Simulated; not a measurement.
# Simulated STM of HfGe2N4, 3 layers, AA', part 2 of 4

What would an STM show on HfGe2N4, 3 layers, AA' at several biases?

Plane-wave DFT, PBE-D3(BJ), built-in PAW (the session's first sound run).

So far: The starting structure; Relaxing the slab.

### 2. Relaxing the slab (continued)

The steps of the relaxation:

```
step  energy less that of the first step (eV)  largest force component (eV/Å)  volume (Å³)
   1                                   0.0000                          4.0876       712.77
   2                                  -3.3775                          0.4124       743.65
   3                                  -3.5924                          0.2731       760.95
   4                                  -3.6473                          0.0849       762.49
   5                                  -3.6947                          0.1622       765.38
   6                                  -3.7422                          0.1169       765.85
   7                                  -3.7789                          0.0510       765.96
   8                                  -3.7903                          0.0361       766.60
   9                                  -3.7805                          0.1396       767.40
  10                                  -3.7905                          0.0017       767.15
 11*                                  -3.8789                          0.0047       767.15
  12                                  -3.8784                          0.0020       768.74
  13                                  -3.8782                          0.0004       768.98
 14*                                  -3.8801                          0.0003       768.98
```

Relaxation steps marked * repeat the geometry before them on a plane-wave basis chosen anew for their cell, so energy and pressure can jump there. Relaxation step 9 was tried and not accepted.

The run keeps the 12 symmetry operations that it works with, so distortions that break them were not tested.

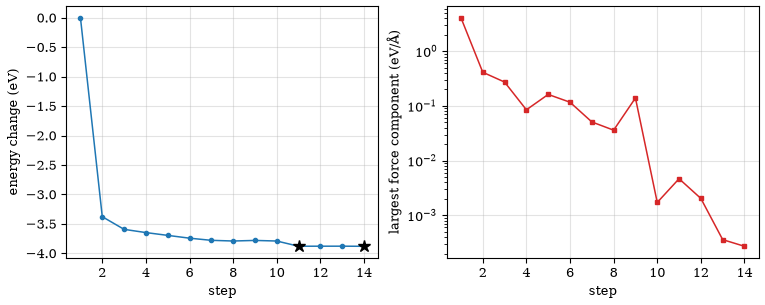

Energy and largest force along the relaxation. Stars mark steps on a basis chosen anew.

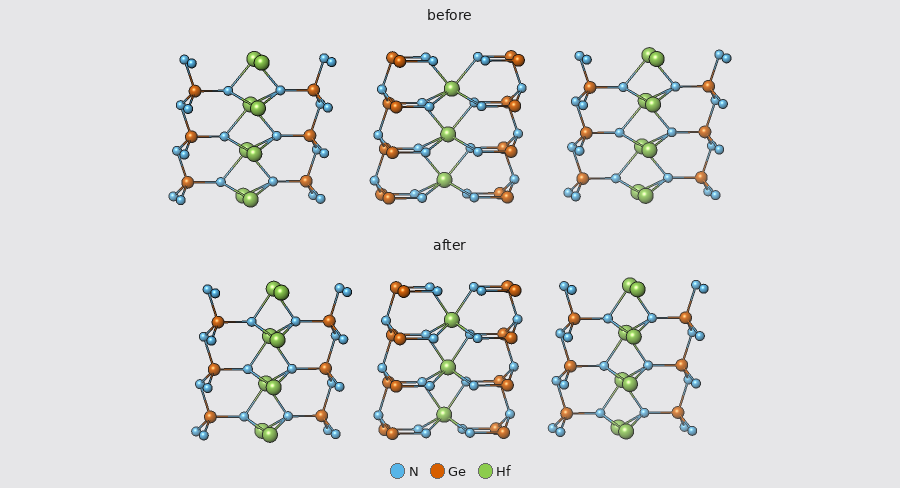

Before and after, at one scale. Bonds to atoms that aren't drawn are left out.

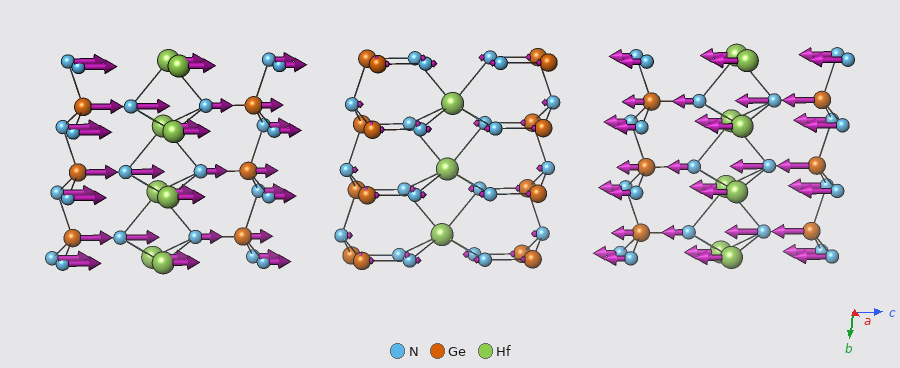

Displacements in the relaxation, scaled, measured against the changing cell; the longest in the cell stands for 1.30 Å. Bonds to atoms that aren't drawn are left out. 1×3×1 cells are drawn. Some periodic images of atoms are drawn too.

```
cell as run  before  after  change
      a (Å)   3.020  3.137  +3.9 %
      b (Å)   3.020  3.137  +3.9 %
```

The atoms that moved most (Å, along periodic axes as changes of fractional coordinates times the final cell, across vacuum about the mean position):

| atom | dx | dy | dz | length |
| --- | --- | --- | --- | --- |
| N3 | 0.000 | 0.000 | 1.304 | 1.304 |
| N19 | 0.000 | 0.000 | -1.304 | 1.304 |
| N1 | 0.000 | 0.000 | 1.286 | 1.286 |
| N21 | 0.000 | 0.000 | -1.286 | 1.286 |
| Ge2 | 0.000 | 0.000 | 1.274 | 1.274 |
| Ge20 | 0.000 | 0.000 | -1.274 | 1.274 |
| Hf4 | 0.000 | 0.000 | 1.076 | 1.076 |
| Hf18 | 0.000 | 0.000 | -1.076 | 1.076 |

The relaxed structure:

```cif
data_structure
_symmetry_space_group_name_H-M 'P 1'
_symmetry_Int_Tables_number 1
_cell_length_a 3.1368
_cell_length_b 3.1368
_cell_length_c 90.2409
_cell_angle_alpha 90.000
_cell_angle_beta 90.000
_cell_angle_gamma 120.000
_cell_volume 768.98
loop_
_atom_site_label
_atom_site_type_symbol
_atom_site_fract_x
_atom_site_fract_y
_atom_site_fract_z
_atom_site_occupancy
N1 N 0.00000 0.00000 0.35001 1
Ge2 Ge 0.33333 0.66667 0.35640 1
N3 N 0.33333 0.66667 0.37712 1
Hf4 Hf 0.00000 0.00000 0.39062 1
N5 N 0.33333 0.66667 0.40411 1
Ge6 Ge 0.33333 0.66667 0.42480 1
N7 N 0.00000 0.00000 0.43101 1
N8 N 0.33333 0.66667 0.45961 1
Ge9 Ge 0.00000 0.00000 0.46581 1
N10 N 0.00000 0.00000 0.48651 1
Hf11 Hf 0.33333 0.66667 0.50000 1
N12 N 0.00000 0.00000 0.51349 1
Ge13 Ge 0.00000 0.00000 0.53419 1
N14 N 0.33333 0.66667 0.54039 1
N15 N 0.00000 0.00000 0.56899 1
Ge16 Ge 0.33333 0.66667 0.57520 1
N17 N 0.33333 0.66667 0.59589 1
Hf18 Hf 0.00000 0.00000 0.60938 1
N19 N 0.33333 0.66667 0.62288 1
Ge20 Ge 0.33333 0.66667 0.64360 1
N21 N 0.00000 0.00000 0.64999 1
```

The lattice constant a goes from 3.020 to 3.137 Å.

### 3. Images and spectra

This step: plane-wave DFT, PBE-D3(BJ), built-in PAW; Tersoff-Hamann images.

In the Tersoff-Hamann model the current follows the density of the states between the Fermi level and the bias, at the tip's place. That density is a faint tail, so the mesh is dense, empty bands are added and converged tightly, and narrow windows give the spectrum.

The cell differs from the one that the last finished run ended in (c 90.241 → 44.070 Å).

File input.yaml:

```yaml
crystal:
  lattice:
    - [3.1368191531, 0.0, 0.0]
    - [-1.5684095766, 2.7165650737, 0.0]
    - [0.0, 0.0, 44.0696588698]
  atoms:
    - { symbol: "N", position: [0.0, 0.0, 0.1928764646] }
    - { symbol: Ge, position: [0.3333333333, 0.6666666667, 0.205951449] }
    - { symbol: "N", position: [0.3333333333, 0.6666666667, 0.2483788673] }
    - { symbol: Hf, position: [0.0, 0.0, 0.2760173976] }
    - { symbol: "N", position: [0.3333333333, 0.6666666667, 0.3036380988] }
    - { symbol: Ge, position: [0.3333333333, 0.6666666667, 0.3460211765] }
    - { symbol: "N", position: [0.0, 0.0, 0.3587354935] }
    - { symbol: "N", position: [0.3333333333, 0.6666666667, 0.4172887061] }
    - { symbol: Ge, position: [0.0, 0.0, 0.4299939438] }
    - { symbol: "N", position: [0.0, 0.0, 0.4723781533] }
    - { symbol: Hf, position: [0.3333333333, 0.6666666667, 0.5] }
    - { symbol: "N", position: [0.0, 0.0, 0.5276218467] }
    - { symbol: Ge, position: [0.0, 0.0, 0.5700060562] }
    - { symbol: "N", position: [0.3333333333, 0.6666666667, 0.5827112939] }
    - { symbol: "N", position: [0.0, 0.0, 0.6412645065] }
    - { symbol: Ge, position: [0.3333333333, 0.6666666667, 0.6539788235] }
    - { symbol: "N", position: [0.3333333333, 0.6666666667, 0.6963619012] }
    - { symbol: Hf, position: [0.0, 0.0, 0.7239826024] }
    - { symbol: "N", position: [0.3333333333, 0.6666666667, 0.7516211327] }
    - { symbol: Ge, position: [0.3333333333, 0.6666666667, 0.794048551] }
    - { symbol: "N", position: [0.0, 0.0, 0.8071235354] }
kpoints:
  mp_grid: { grid: [24, 24, 1] }
hamiltonian:
  xc: pbe
  dispersion: d3bj
scf:
  occupations: { method: fermi_dirac, width: 0.05 }
  convergence: { dr2_threshold: 1.0e-09 }
  n_extra_bands: 31
efield:
  axis: 3
  dipole_correction: true
  ramp_position: 0.97
  ramp_width: 0.06
output:
  band_densities:
    - { e_range: [-0.8, 0] }
    - { e_range: [-2.0, 0] }
    - { e_range: [-3.0, 0] }
    - { e_range: [0, 0.8] }
    - { e_range: [0, 2.0] }
    - { e_range: [0, 3.0] }
    - { e_range: [-3.0, -2.8] }
    - { e_range: [-2.8, -2.6] }
    - { e_range: [-2.6, -2.4] }
    - { e_range: [-2.4, -2.2] }
    - { e_range: [-2.2, -2.0] }
    - { e_range: [-2.0, -1.8] }
    - { e_range: [-1.8, -1.6] }
    - { e_range: [-1.6, -1.4] }
    - { e_range: [-1.4, -1.2] }
    - { e_range: [-1.2, -1.0] }
    - { e_range: [-1.0, -0.8] }
    - { e_range: [-0.8, -0.6] }
    - { e_range: [-0.6, -0.4] }
    - { e_range: [-0.4, -0.2] }
    - { e_range: [-0.2, 0.0] }
    - { e_range: [0.0, 0.2] }
    - { e_range: [0.2, 0.4] }
    - { e_range: [0.4, 0.6] }
    - { e_range: [0.6, 0.8] }
    - { e_range: [0.8, 1.0] }
    - { e_range: [1.0, 1.2] }
    - { e_range: [1.2, 1.4] }
    - { e_range: [1.4, 1.6] }
    - { e_range: [1.6, 1.8] }
    - { e_range: [1.8, 2.0] }
    - { e_range: [2.0, 2.2] }
    - { e_range: [2.2, 2.4] }
    - { e_range: [2.4, 2.6] }
    - { e_range: [2.6, 2.8] }
    - { e_range: [2.8, 3.0] }
  band_residual_tolerance: 0.0001
  dos: { projected: true, e_range: [-5, 4] }
  write_potential: true
  write_density: true
  volumetric_format: npy
```

On the command line:

```sh
$ dft run input.yaml --threads 4 --pin off --max-ram 12288MiB --backend cpu --events-out ev --progress --plain --runs-dir out
```

Numbers of over 12 decimals in the logs are rounded to 6 here.

Log:

```text
[...]
Crystal: 21 atoms, lattice volume = 375.534 Å³
Basis set: ecut = 420 eV, 7263 PW (Γ)
Bands: 142, of which v1, the nominal top of the filled ones, is band 111 counted from 1 (110 counted from 0)
Symmetry: 6 space group operations
k-points: 61 of 576 (time reversal used)
[...]
SCF iter   1: F=—  HF=-77555.747876 eV  |F-HF|=—  |Δ(HF+E_count)|=         —  Δρ=6.16e-3  dr2=2.13e-1  ethr=1.77e-3  p=0.000 e·Å  D=3.09e-13 V/Å  ΔV_dip=-0.00 eV  dr2_dipole=5.78e-8  V_vac-E_F(+/−)=5.85/5.85 eV  ⟨swp⟩=6.8  Hψ=31909  notcnv=0  defer=1072
efield: sawtooth ramp at fractional position 0.9700 (set: `efield.ramp_position`, or a place that a band, a saddle search or an elastic batch's reference lends), width 0.0600; the density the first Hamiltonian is built on has a dipole p = 0.000 e·Å; the dipole correction subtracts the counter field D = 3.09e-13 V/Å, which shifts the + side's vacuum level by -0.00 eV against the − side's; the planar-averaged density in the ramp window peaks in size at 3.8e-5 e/Å³
[...]
SCF iter   2: F=—  HF=-77555.728689 eV  |F-HF|=—  |Δ(HF+E_count)|=   1.92e-2  Δρ=2.93e-3  dr2=4.20e-2  ethr=9.60e-5  p=-0.000 e·Å  D=-4.23e-5 V/Å  ΔV_dip=0.00 eV  dr2_dipole=1.56e-7  V_vac-E_F(+/−)=5.68/5.67 eV  ⟨swp⟩=2.0  Hψ=14456  notcnv=0  defer=1339
[...]
SCF iter  13: F=-77555.726211 eV  HF=-77555.726211 eV  |F-HF|=2.18e-10  |Δ(HF+E_count)|=  5.09e-10  Δρ=2.82e-7  dr2=4.05e-10  ethr=1.00e-12  p=0.000 e·Å  D=1.79e-7 V/Å  ΔV_dip=-0.00 eV  dr2_dipole=3.80e-12  V_vac-E_F(+/−)=5.78/5.78 eV  ⟨swp⟩=1.9  Hψ=21452  notcnv=0
SCF 1 converged in 13 iterations: F = -77555.726211 eV  dr2 = 4.05e-10
[...]
SCF converged after 13 iterations
Free energy (F): -77555.726211 eV
[...]
Internal energy: -77555.726211 eV  (E = F + TS)
E sigma→0 (E₀):  -77555.726211 eV
Entropy (-TS):   -0.000000 eV (-0.000 meV/atom)
Fermi energy:    6.830739 eV
Dipole field:    D = -0.000002 V/Å  (p = -0.000004 e·Å, saw-weighted, corrected)
Work function:   Φ+ = 5.7807 eV   Φ− = 5.7807 eV
Levels:          The Fermi level and band energies are counted from a zero that moves with the ramp; work functions are not
[...]
--- Band table (eV; the first three rows and the last of 61) ---
  k-point 0: bands = [... 107 lower, 5.2439, 5.2439, 5.6871, 6.1303, 7.3600, 7.5310, 7.7091, 8.4599, ... 27 higher]
  k-point 1: bands = [... 107 lower, 5.2171, 5.3598, 5.7429, 6.1445, 7.5088, 7.6649, 7.8335, 8.5755, ... 27 higher]
  k-point 2: bands = [... 107 lower, 5.1555, 5.4991, 5.8199, 6.1470, 7.8649, 7.9904, 8.1316, 8.8730, ... 27 higher]
  k-point 60: bands = [... 107 lower, 5.0833, 5.7346, 5.7856, 5.7924, 8.3680, 8.3797, 8.3820, 10.8008, ... 27 higher]
--- Band densities, each state counted as filled ---
  window                                       electrons  max residual (eV)  cut levels
  e_range: [-0.8, 0]                            0.190972             1.1e-6           0
  e_range: [-2, 0]                             13.250000             1.1e-6           0
  e_range: [-3, 0]                             26.250000             1.1e-6           0
  e_range: [0, 0.8]                             0.027778             2.5e-5           0
  e_range: [0, 2]                               6.135417             4.0e-5           0
  e_range: [0, 3]                              10.031250             4.0e-5           0
  e_range: [-3, -2.8]                           1.538194             8.3e-7           0
  e_range: [-2.8, -2.6]                         2.833333             9.0e-7           0
  e_range: [-2.6, -2.4]                         3.229167             8.0e-7           0
  e_range: [-2.4, -2.2]                         2.295139             6.5e-7           0
  e_range: [-2.2, -2]                           3.104167             6.4e-7           0
  e_range: [-2, -1.8]                           3.829861             6.9e-7           0
  e_range: [-1.8, -1.6]                         3.993056             7.3e-7           0
  e_range: [-1.6, -1.4]                         1.857639             7.0e-7           0
  e_range: [-1.4, -1.2]                         2.041667             8.1e-7           0
  e_range: [-1.2, -1]                           1.086806             8.1e-7           0
  e_range: [-1, -0.8]                           0.250000             5.6e-7           0
  e_range: [-0.8, -0.6]                         0.190972             1.1e-6           0
  e_range: [-0.6, -0.4]                         0.000000                  -           0
  e_range: [-0.4, -0.2]                         0.000000                  -           0
  e_range: [-0.2, 0]                            0.000000                  -           0
  e_range: [0, 0.2]                             0.000000                  -           0
  e_range: [0.2, 0.4]                           0.000000                  -           0
  e_range: [0.4, 0.6]                           0.003472             2.3e-5           0
  e_range: [0.6, 0.8]                           0.024306             2.5e-5           0
  e_range: [0.8, 1]                             1.222222             2.0e-5           0
  e_range: [1, 1.2]                             2.479167             2.6e-5           0
  e_range: [1.2, 1.4]                           1.062500             4.0e-5           0
  e_range: [1.4, 1.6]                           0.708333             1.3e-5           0
  e_range: [1.6, 1.8]                           0.552083             2.2e-5           0
  e_range: [1.8, 2]                             0.083333             5.0e-6           0
  e_range: [2, 2.2]                             0.062500             9.2e-6           0
  e_range: [2.2, 2.4]                           0.166667             8.4e-6           0
  e_range: [2.4, 2.6]                           0.656250             7.4e-6           0
  e_range: [2.6, 2.8]                           1.718750             5.5e-6           0
  e_range: [2.8, 3]                             1.291667             7.3e-6           0
```

Run time: 3.9 min. Hardware: 4 threads of Arm Neoverse V1, shared host; peak memory 3.6 GiB.

The column dr2 measures how far the density is from self-consistency, as an energy; F and HF (Harris–Foulkes) agree once it is small.

This step gave:

```
dipole along the normal  : -3.60e-6 e·Å
decay constant at -0.8 V : 1.290 Å⁻¹
decay constant at -2 V   : 1.499 Å⁻¹
decay constant at -3 V   : 1.509 Å⁻¹
decay constant at +0.8 V : 1.121 Å⁻¹
decay constant at +2 V   : 1.095 Å⁻¹
decay constant at +3 V   : 0.9857 Å⁻¹
```

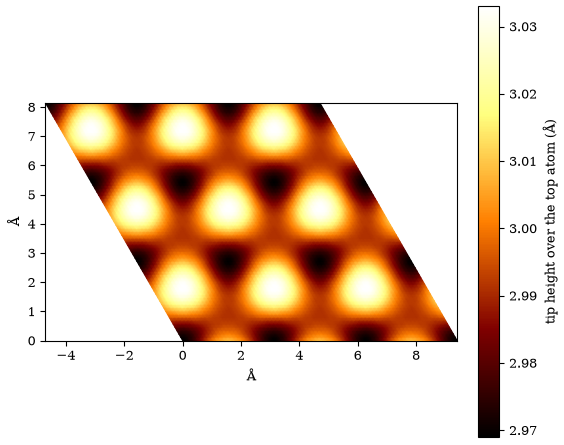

Tip height over the top atom over a1 and a2. Constant current at the density 9.086e-07 e/Å^3, sample bias +0.8 V. The cell is repeated, with its origin at the lower left corner.

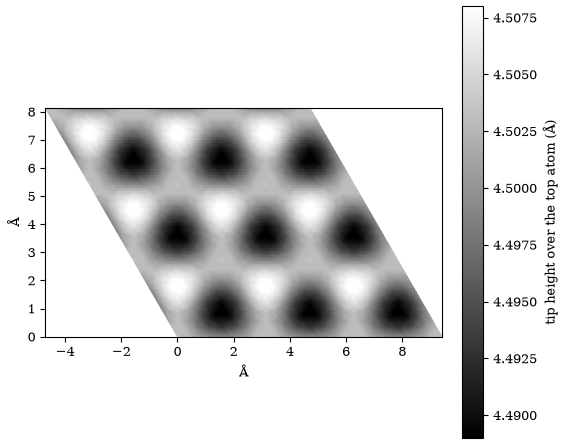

Tip height over the top atom over a1 and a2. Constant current at the density 9.142e-07 e/Å^3, sample bias +2 V. The cell is repeated, with its origin at the lower left corner.

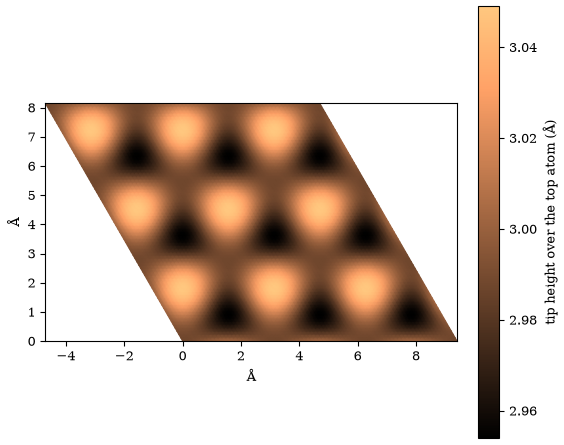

Tip height over the top atom over a1 and a2. Constant current at the density 1.446e-04 e/Å^3, sample bias +3 V. The cell is repeated, with its origin at the lower left corner.

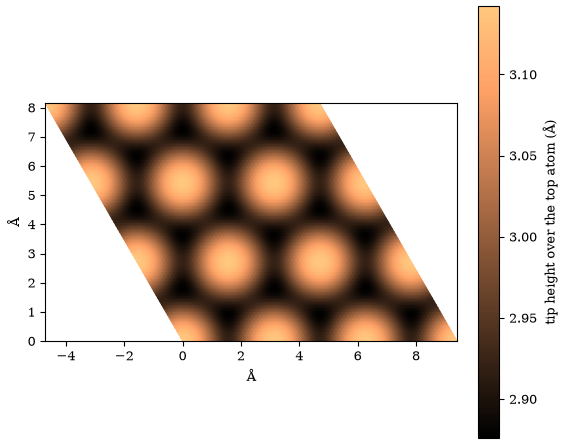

Tip height over the top atom over a1 and a2. Constant current at the density 1.045e-04 e/Å^3, sample bias -3 V. The cell is repeated, with its origin at the lower left corner.

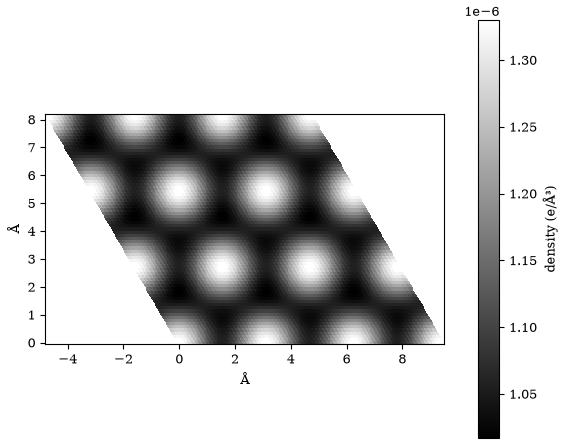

Density over a1 and a2. Constant height 4.5 Å over the top atom, sample bias -3 V. The cell is repeated, with its origin at the lower left corner.

Table of local density of states 4 A over the top atom by energy, zero at the Fermi level of the run, which the smearing sets inside the gap; values in e/(Å³ eV):

```csv
energy (eV),mean over the cell,over N (atom 21),over Ge (atom 20)
-2.90,4.2e-7,4.9e-7,3.9e-7
-2.50,1.4e-6,1.7e-6,1.2e-6
-2.30,1.6e-6,1.9e-6,1.4e-6
-1.90,3.4e-6,4.2e-6,3.0e-6
-1.50,1.9e-6,2.8e-6,1.4e-6
-1.10,2.8e-6,3.4e-6,2.5e-6
-0.90,9.4e-7,1.0e-6,9.0e-7
-0.50,0,0,0
-0.10,0,0,0
0.10,0,0,0
0.50,6.0e-8,5.9e-8,6.1e-8
0.90,1.3e-6,1.3e-6,1.4e-6
1.10,3.0e-6,3.1e-6,3.1e-6
1.50,2.7e-6,2.7e-6,2.8e-6
1.90,1.7e-6,1.6e-6,1.7e-6
2.30,6.0e-6,5.9e-6,6.2e-6
2.50,2.3e-5,2.2e-5,2.3e-5
2.90,3.1e-5,3.1e-5,3.2e-5
```

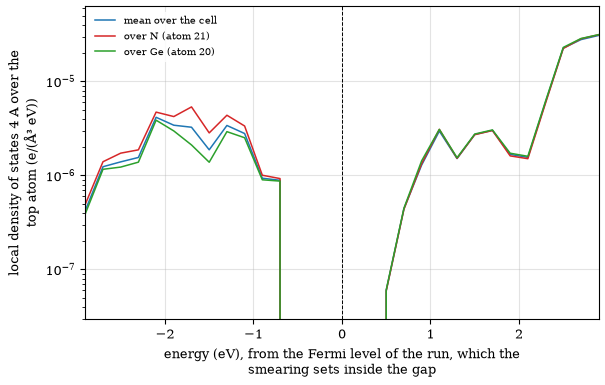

Local density of states 4 A over the top atom against energy.

States from 0 to 2 eV. Planar mean of the window's density against height over the top atom:

```csv
height over the top atom (Å),planar mean of the window's density (e/Å³)
1.50,5.8e-4
1.75,3.4e-4
2.00,2.0e-4
2.25,1.2e-4
2.50,7.1e-5
2.75,4.1e-5
3.00,2.4e-5
3.25,1.4e-5
3.50,8.2e-6
3.75,4.7e-6
4.00,2.7e-6
4.25,1.6e-6
4.50,9.1e-7
4.75,5.3e-7
5.00,3.1e-7
5.25,1.8e-7
5.50,1.0e-7
5.75,6.0e-8
6.00,3.5e-8
6.25,2.0e-8
6.50,1.2e-8
6.75,7.0e-9
```

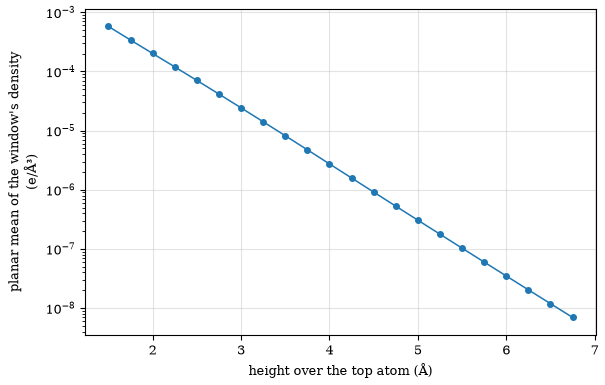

Planar mean of the window's density against height over the top atom.

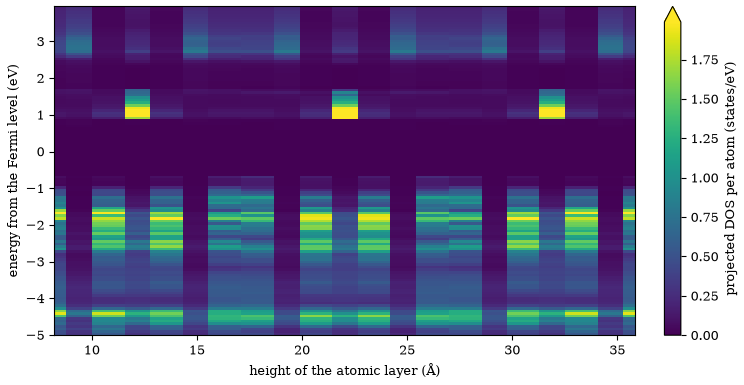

Projected DOS per atom over height of the atomic layer and energy from the Fermi level. Layers: N Ge N Hf N Ge N N Ge N Hf N Ge N N Ge N Hf N Ge N from below.

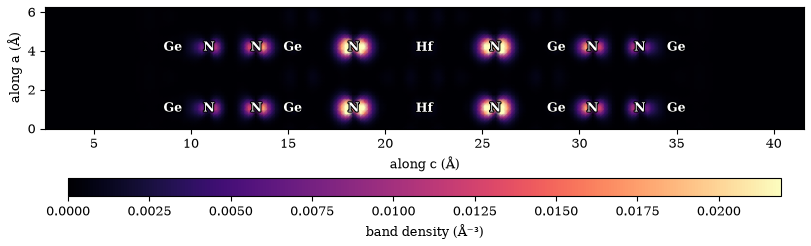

Band density in the ca plane at fractional y = 0.667, with atoms of Ge and N and Hf within 0.2 Å of it. The far vacuum is left out of the map.

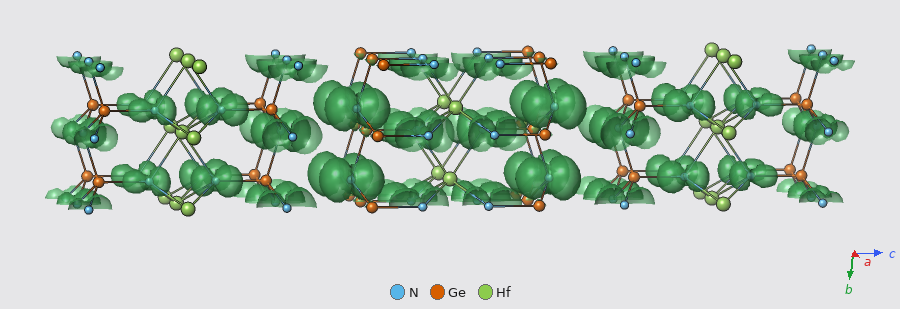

Surface of band density = 0.0018 Å⁻³, which holds about 70 % of the integral of its size. 2×2×1 cells are drawn. Bonds to atoms that aren't drawn are left out.

(Continued in part 3 of 4.)

[Logs are printed without paths, hosts, clocks, repeated set-up lines and the standing remarks that a program may print on its own settings, such as how far it seeks lower states.]

[Hosts, paths, dates, database ids (printed as entryN), source tags and the programs' standing remarks are cut or masked in the printed files.]
